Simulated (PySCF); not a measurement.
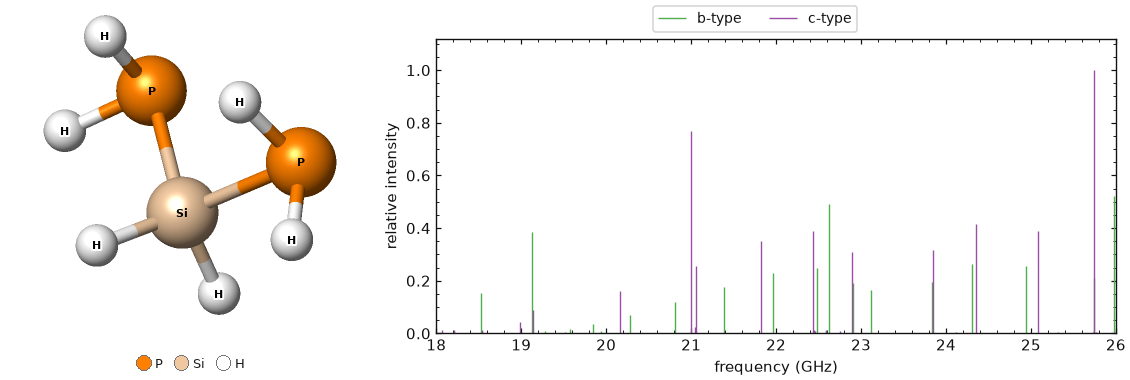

SiP₂H₆, SMILES P[SiH2]P. Simulated rotational absorption lines between 18 and 26 GHz at 2 K: rigid rotor with the equilibrium constants and dipole of one optimised conformer (PBE0-D3(BJ)/def2-SVP, PySCF 2.14.0), commonest isotopes; no centrifugal distortion, hyperfine structure, internal rotation or nuclear-spin weights; lines within 1 MHz of each other are summed. Lines of different type are drawn apart.

> What are the rotational constants, and what kind of rotor is it?

Rotational constants A, B, C = 9.834, 2.202, 1.890 GHz; Ray's κ = −0.92, a near-prolate asymmetric top.

> Assign the strongest lines, as J(Ka,Kc).

```tsv
GHz	upper	lower	type	relative intensity
25.74	4(1,3)	3(0,3)	c	1.00
21.00	3(1,2)	2(0,2)	c	0.77
25.98	5(1,5)	4(0,4)	b	0.52
22.62	4(1,4)	3(0,3)	b	0.49
24.35	3(2,1)	3(1,3)	c	0.42
22.43	3(2,2)	3(1,2)	c	0.39
```

Caveats: coarse grid, loose stop and no frequency check, small forces are noise and the end may be a saddle.

Time and hardware: the PBE0-D3(BJ)/def2-SVP geometry optimisation behind this (9 atoms in its input) took 15 s on one thread (processor not recorded).
